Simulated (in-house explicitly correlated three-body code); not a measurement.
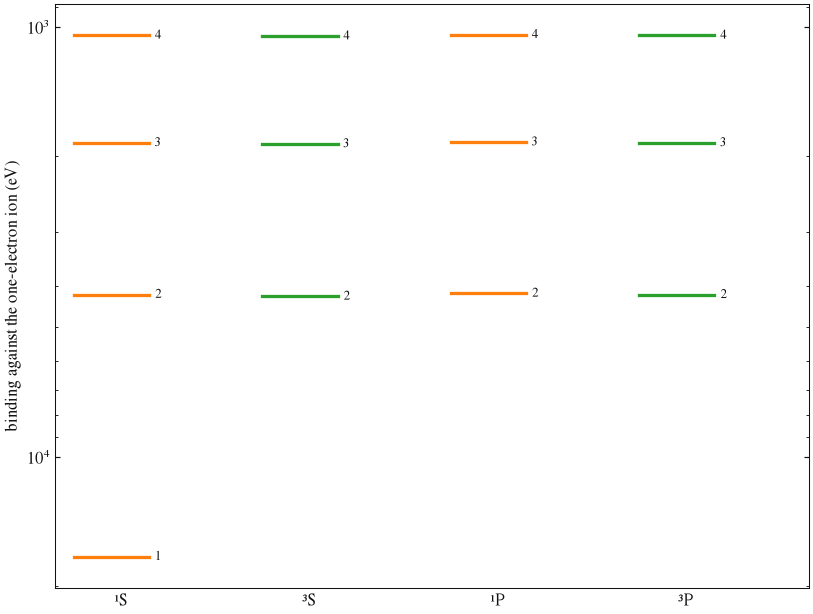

Two electrons around a point charge Z = 36.053. Computed variationally in 260 exponentially correlated functions with an in-house code, non-relativistic, converged to about 10⁻⁸ of the energy. The plot shows the bound S and P states that converged, by term and principal number n, on a logarithmic scale of binding.

Q: Describe the level scheme.

A: The ground state is bound by 17.08 keV. The n = 2 states drawn run, from the deepest, 2 ³S (4238 eV), 2 ³P (4202 eV), 2 ¹S (4197 eV), 2 ¹P (4171 eV). Exchange puts 2 ³S below 2 ¹S by 41.2 eV and 2 ³P below 2 ¹P by 31.2 eV. Quantum defects n − (Z − 1)/√(2 E(binding)): 2 ³S 0.014, 2 ³P 0.005, 2 ¹S 0.004, 2 ¹P −0.002.

Timing: the run behind this took 69 s of wall time on one thread of Arm Neoverse N1. The host was shared with other jobs.
